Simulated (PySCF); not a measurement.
# triplet CHCl3: levels of theory compared

Aim: a comparison of 5 runs (U-r2SCAN/STO-6G, U-wB97X-V/STO-6G, UM06-2X/STO-6G, UPBE/STO-6G, UMP2/STO-6G) of triplet CHCl3. Input form: a Python script.

The results are computed with PySCF 2.14.0.

6 further runs of the same task are left out: 4 that didn't finish, 2 set aside as unsound or not needed.

### 1 The system as given

CHCl3 has 5 atoms, charge 0, and is taken as a triplet. SMILES of the parent species: `ClC(Cl)Cl`. The shape is that of a GFN2-xTB optimisation. That shape belongs to the parent species and isn't relaxed for this state.

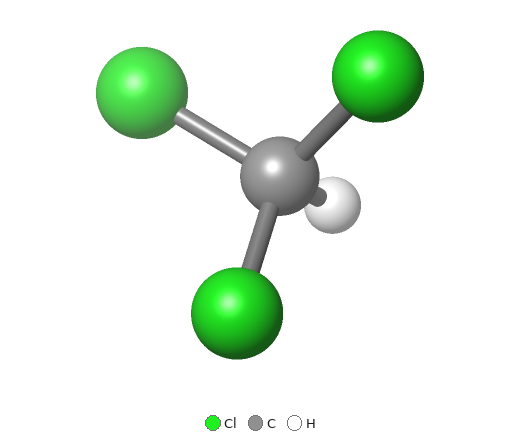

The structure, seen from a chosen angle (chlorine green, carbon grey, hydrogen white).

### 2 The energy at U-r2SCAN/STO-6G (run 1)

The input, job.py:

```python
from pyscf import gto, dft

mol = gto.Mole()
mol.atom = '''
Cl    -0.678410     0.381220     1.549280
C      0.058690     0.102080    -0.034530
Cl     1.227150    -1.223440     0.060520
Cl    -1.189720    -0.268830    -1.232630
H      0.582280     1.008980    -0.342660
'''
mol.spin = 2
mol.max_memory = 1860
mol.verbose = 3
mol.basis = 'sto-6g'
mol.build()

ks = dft.UKS(mol, xc='r2scan')
ks.conv_tol = 1e-10
ks.grids.level = 5
ks.kernel()
if not ks.converged:
    ks = ks.newton().run(ks.mo_coeff, ks.mo_occ)

e_tot = ks.e_tot
print('Final energy', e_tot)
```

Launch:

```console
$ OMP_NUM_THREADS=1 python job.py
```

Standard output:

```text
WARN: HOMO -0.0269760794986705 >= LUMO -0.372359389571714

WARN: HOMO -0.000403168803930376 >= LUMO -0.20642611923851

WARN: HOMO 0.0452538951569449 >= LUMO -0.215728367764006

WARN: HOMO 0.0345765873119975 >= LUMO -0.221423014142736

WARN: HOMO 0.0342167960839359 >= LUMO -0.223558546108662

WARN: HOMO 0.0357249353718938 >= LUMO -0.223050485455606

WARN: HOMO 0.0358610224579556 >= LUMO -0.223095478807122

WARN: HOMO 0.0363881979493074 >= LUMO -0.22370945883526

WARN: HOMO 0.03628954027166 >= LUMO -0.22382681118676

WARN: HOMO 0.0362626163438912 >= LUMO -0.223812195784432

WARN: HOMO 0.0362715049525583 >= LUMO -0.223810135538731

WARN: HOMO 0.0362717288754847 >= LUMO -0.223809828695429

WARN: HOMO 0.0362701857121314 >= LUMO -0.223809913545397

WARN: HOMO 0.0362708019949055 >= LUMO -0.223809753146138

WARN: HOMO 0.036270512414172 >= LUMO -0.223809892034479

WARN: HOMO 0.0362705575374199 >= LUMO -0.223809861473453

converged SCF energy = -1414.15870050418  <S^2> = 2.0013462  2S+1 = 3.0008973
Final energy -1414.158700504185
```

Run time: 20 s. Hardware: 1 thread of Arm Neoverse V2, shared host; peak memory 0.28 GiB.

### 3 A single-point energy at U-wB97X-V/STO-6G (run 2)

The input, job.py:

```python
from pyscf import gto, dft

mol = gto.M(
    atom='''
Cl    -1.282009     0.720401     2.927715
C      0.110908     0.192903    -0.065252
Cl     2.318977    -2.311967     0.114366
Cl    -2.248245    -0.508015    -2.329333
H      1.100350     1.906696    -0.647534
''',
    basis='sto-6g',
    max_memory=1860,
    charge=0,
    unit='bohr',
    verbose=3,
    spin=2,
)

myscf = dft.UKS(mol, xc='wb97x-v')
myscf.nlcgrids.level = 1
myscf.conv_tol = 1e-10
myscf.grids.level = 5
myscf.kernel()
if not myscf.converged:
    myscf = myscf.newton().run(myscf.mo_coeff, myscf.mo_occ)

e_tot = myscf.e_tot
print('Final energy', e_tot)
```

Launch:

```console
$ OMP_NUM_THREADS=1 python job.py
```

Standard output:

```text
WARN: HOMO 0.0340653994235129 >= LUMO -0.406842967687462

WARN: HOMO -0.14851853410197 >= LUMO -0.190445532472803

WARN: HOMO -0.0702219856834194 >= LUMO -0.162294314224396

WARN: HOMO -0.0773856781872196 >= LUMO -0.155733628172188

WARN: HOMO -0.077074251304084 >= LUMO -0.154987023043949

WARN: HOMO -0.0769555471630544 >= LUMO -0.155847678240462

WARN: HOMO -0.0769150801121327 >= LUMO -0.155592576847001

WARN: HOMO -0.0769201831151424 >= LUMO -0.155643978092238

WARN: HOMO -0.0769199748270511 >= LUMO -0.155642812432779

WARN: HOMO -0.0769232213415508 >= LUMO -0.155656704158636

WARN: HOMO -0.0769223931108815 >= LUMO -0.155652792866009

WARN: HOMO -0.0769184225659094 >= LUMO -0.155661502482621

WARN: HOMO -0.0769185146351977 >= LUMO -0.155657998099448

WARN: HOMO -0.0769200255081197 >= LUMO -0.155657869528086

WARN: HOMO -0.0769178909789179 >= LUMO -0.155656783236131

WARN: HOMO -0.0769194371432763 >= LUMO -0.155656856110658

WARN: HOMO -0.0769196850454547 >= LUMO -0.155658338013566

WARN: HOMO -0.076919385731851 >= LUMO -0.155658371670614

WARN: HOMO -0.0769192668492487 >= LUMO -0.155658317720462

WARN: HOMO -0.0769192879538408 >= LUMO -0.155658207794745

WARN: HOMO -0.0769194745672113 >= LUMO -0.155658373643429

converged SCF energy = -1413.9852786637  <S^2> = 2.0031345  2S+1 = 3.002089
Final energy -1413.9852786636964
```

It took 79 s on 1 thread of Arm Neoverse V2, shared host; peak memory 0.27 GiB.

### 4 The energy at UM06-2X/STO-6G (run 3)

The input, job.py:

```python
from pyscf import gto, dft

mol = gto.M(
    atom=[
    ('Cl', (-0.678410, 0.381220, 1.549280)),
    ('C', (0.058690, 0.102080, -0.034530)),
    ('Cl', (1.227150, -1.223440, 0.060520)),
    ('Cl', (-1.189720, -0.268830, -1.232630)),
    ('H', (0.582280, 1.008980, -0.342660)),
],
    basis='sto-6g',
    verbose=4,
    spin=2,
    max_memory=1860,
)

mf = dft.UKS(mol)
mf.xc = 'm06-2x'
mf.grids.level = 5
mf.conv_tol = 1e-10
mf.kernel()
if not mf.converged:
    mf = mf.newton().run(mf.mo_coeff, mf.mo_occ)

etot = mf.e_tot
print('E = %.10f Eh' % etot)
```

Launch:

```console
$ OMP_NUM_THREADS=1 python job.py
```

Standard output:

```text
PySCF version 2.14.0

[... 55 lines left out ...]
[... the frontier-level lines of each cycle are left out ...]
[... 17 lines left out ...]
[... 17 lines left out ...]
[... 17 lines left out ...]
[... 17 lines left out ...]
[... 17 lines left out ...]
[... 1 line left out ...]
cycle= 16 E= -1414.03582618236  delta_E= -7.87e-09  |g|= 5.75e-06  |ddm|= 0.00158


cycle= 17 E= -1414.03582618262  delta_E= -2.61e-10  |g|= 5.15e-06  |ddm|= 0.000377


cycle= 18 E= -1414.03582618269  delta_E= -6.68e-11  |g|= 5.09e-06  |ddm|= 0.000102


Extra cycle  E= -1414.03582618292  delta_E= -2.28e-10  |g|= 4.7e-06  |ddm|= 6.65e-05
converged SCF energy = -1414.03582618292  <S^2> = 2.0021514  2S+1 = 3.0014339
E = -1414.0358261829 Eh
```

It took 23 s on 1 thread of Arm Neoverse V2, shared host; peak memory 0.28 GiB.

Run 4 isn't shown in full; the table further down has it.

### 5 A single-point energy at UMP2/STO-6G (run 5)

The input, run.py:

```python
from pyscf import gto, scf, mp

mol = gto.M(
    atom='''
Cl    -0.678410     0.381220     1.549280
C      0.058690     0.102080    -0.034530
Cl     1.227150    -1.223440     0.060520
Cl    -1.189720    -0.268830    -1.232630
H      0.582280     1.008980    -0.342660
''',
    max_memory=1860,
    verbose=4,
    basis='sto-6g',
    spin=2,
)

mf = scf.UHF(mol)
mf.conv_tol = 1e-10
mf.kernel()
if not mf.converged:
    mf = mf.newton().run(mf.mo_coeff, mf.mo_occ)

pt = mp.MP2(mf, frozen=16).run()
etot = pt.e_tot
print('E = %.10f Eh' % etot)
```

Launch:

```console
$ OMP_NUM_THREADS=1 python run.py
```

Standard output:

```text
PySCF version 2.14.0

[... 52 lines left out ...]
[... the frontier-level lines of each cycle are left out ...]
[... 17 lines left out ...]
[... 17 lines left out ...]
[... 17 lines left out ...]
[... 17 lines left out ...]
[... 17 lines left out ...]
[... 17 lines left out ...]
[... 1 line left out ...]
cycle= 21 E= -1411.94338052784  delta_E= 1.64e-09  |g|= 3.56e-06  |ddm|= 0.00101


cycle= 22 E= -1411.94338052785  delta_E= -1.16e-11  |g|= 2.07e-06  |ddm|= 5.01e-05


Extra cycle  E= -1411.94338052787  delta_E= -1.5e-11  |g|= 1.76e-06  |ddm|= 7.98e-06
converged SCF energy = -1411.94338052787  <S^2> = 2.0202601  2S+1 = 3.0134765

******** <class 'pyscf.mp.ump2.UMP2'> ********
nocc = (np.int64(14), np.int64(12)), nmo = (17, 17)
frozen orbitals 16
E(UMP2) = -1412.02972345941  E_corr = -0.0863429315388773
E(SCS-UMP2) = -1412.0306606265  E_corr = -0.0872800986363712
E_corr(same-spin) = -0.0188439452426326
E_corr(oppo-spin) = -0.0674989862962447
E = -1412.0297234594 Eh
```

Wall time 1.5 s (1 thread of Arm Neoverse V2, shared host); peak memory 0.12 GiB.

### 6 All runs side by side

```
run             level  nlc grid  integration grid   energy (Eh)  dipole moment (D) of the reference  HOMO energy (eV)   ⟨S²⟩  wall time
  1   U-r2SCAN/STO-6G         –                 5  -1414.158701                                1.56              0.99  2.001       20 s
  2  U-wB97X-V/STO-6G         1                 5  -1413.985279                                2.03             -2.09  2.003       79 s
  3    UM06-2X/STO-6G         –                 5  -1414.035826                                2.01             -1.02  2.002       23 s
  4       UPBE/STO-6G         –                 5  -1413.540981                                1.50                 –  2.001       15 s
  5       UMP2/STO-6G         –                 –  -1412.029723                                2.36             -2.99  2.020      1.5 s
```

### 7 Results

```
                                                         quantity           value
                                              run 5: total energy  -1412.02972 Eh
                      run 5: dipole moment (Hartree–Fock density)          2.36 D
run 5: HOMO energy (Hartree–Fock orbitals) (highest over α and β)        -2.99 eV
              run 5: correlation energy (16 core orbitals frozen)       -86.3 mEh
                         run 5: ⟨S²⟩ of the reference determinant           2.020
```

**Reading.** Over runs 1, 2, 3, 4 the dipole moment (its size) runs from 1.50 D (UPBE/STO-6G) to 2.03 D (U-wB97X-V/STO-6G). Totals of different functionals can't be ranked against each other. In runs 1, 2, 3, 4, 5 the basis is minimal, so the values are rough. All runs together took 2.3 min, the longest 79 s.
